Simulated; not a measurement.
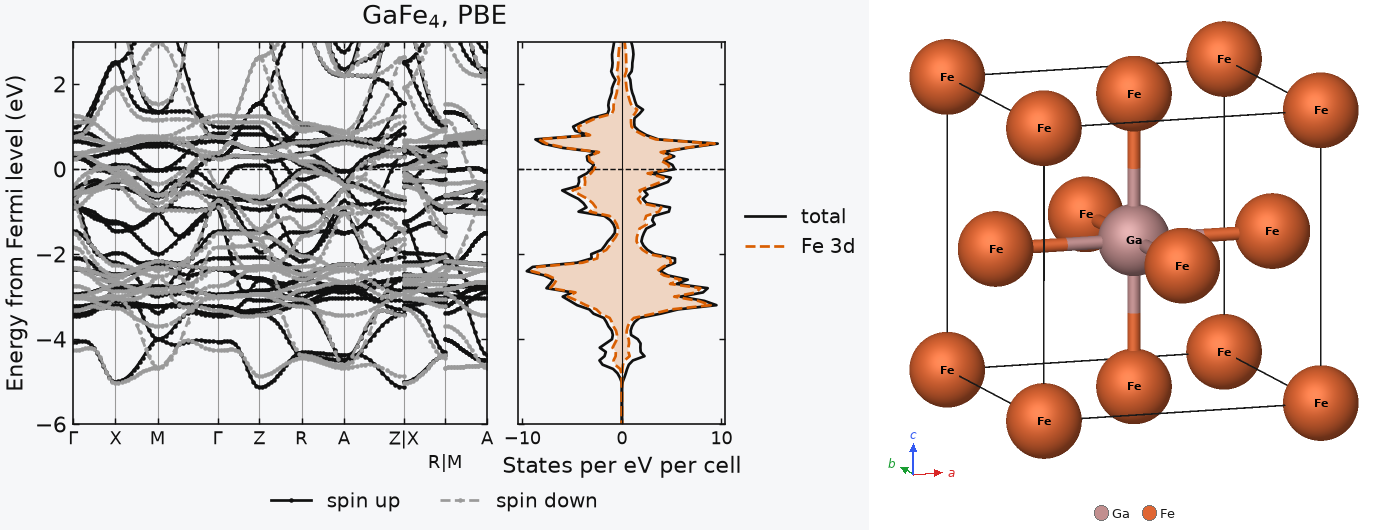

Band structure and density of states, beside the structure. Energies are counted from the Fermi level. The partial curves are projected on Löwdin-orthogonalised atomic shells. Spin-down states are drawn negative.

The input:

```
crystal:
  lattice:
    - [4.3662723892, 0.0, 0.0]
    - [0.0, 4.3662723892, 0.0]
    - [0.0, 0.0, 4.4360801496]
  atoms:
    - { symbol: Ga, position: [0.5, 0.5, 0.5] }
    - { symbol: Fe, position: [0.5, 0.5, 0.0], spin: 2.73 }
    - { symbol: Fe, position: [0.0, 0.0, 0.0], spin: 3.73 }
    - { symbol: Fe, position: [0.0, 0.5, 0.5], spin: -2.81 }
    - { symbol: Fe, position: [0.5, 0.0, 0.5], spin: -2.81 }
basis:
  ecutwfc: 420
kpoints:
  mp_grid: { grid: [10, 10, 10] }
  band_path:
    path:
      - [[0.0, 0.0, 0.0], [0.0, 0.5, 0.0], [0.5, 0.5, 0.0], [0.0, 0.0, 0.0], [0.0, 0.0, 0.5], [0.0, 0.5, 0.5], [0.5, 0.5, 0.5], [0.0, 0.0, 0.5]]
      - [[0.0, 0.5, 0.0], [0.0, 0.5, 0.5]]
      - [[0.5, 0.5, 0.0], [0.5, 0.5, 0.5]]
    npoints: 14
hamiltonian:
  xc: pbe
scf:
  occupations: { method: gaussian, width: 0.1 }
  n_extra_bands: 12
output:
  forces: true
  stress: true
  eigenvalues: true
  populations: true
  dos: { projected: true, de: 0.02, nscf_kmesh: { grid: [12, 12, 12] } }
  bader: true
  write_density: true
  write_potential: true
  elf: true
  volumetric_format: npy
magnetization:
  spin_polarized: true
checkpoint:
  read: start.run
  write: ck
  compress: false
  write_wavefunctions: false
  write_every: 100000
```

Launched with:
```bash
dft run input.yaml --threads 1 --pin off --max-ram 2560MiB --backend cpu --events-out ev --progress --plain --runs-dir out
```

### Does this material conduct, going by its bands?

A metal: bands cross the Fermi level along this path.

### Which levels at Γ lie nearest to the Fermi level?

At Γ the nearest levels lie 0.40 eV below and 0.23 eV above the Fermi level.

### What is the density of states at the Fermi level?

The density of states at the Fermi level is about 7.9 per eV and cell (mean within 0.25 eV), or 1.6 per atom.

### How spin-polarised are the states at the Fermi level?

At the Fermi level spin up gives about 4.5 and spin down about 3.4 states per eV, a polarisation (up − down)/(up + down) of about 0.1.

### Where is the centre of the Fe 3d band?

Over the range shown, the centre of the Fe 3d weight lies 1.2 eV below the Fermi level, and about 65 % of the shell is filled.

The structure is an invented one, so it need not be a known or stable phase. A lower state was found for this cell.

The run behind this (5 atoms in its input, 2 SCF iterations) took 1.8 min on one thread of Intel Xeon 6975P-C (Granite Rapids), with a peak memory of 0.97 GiB. The host was shared, and the program was a development build.
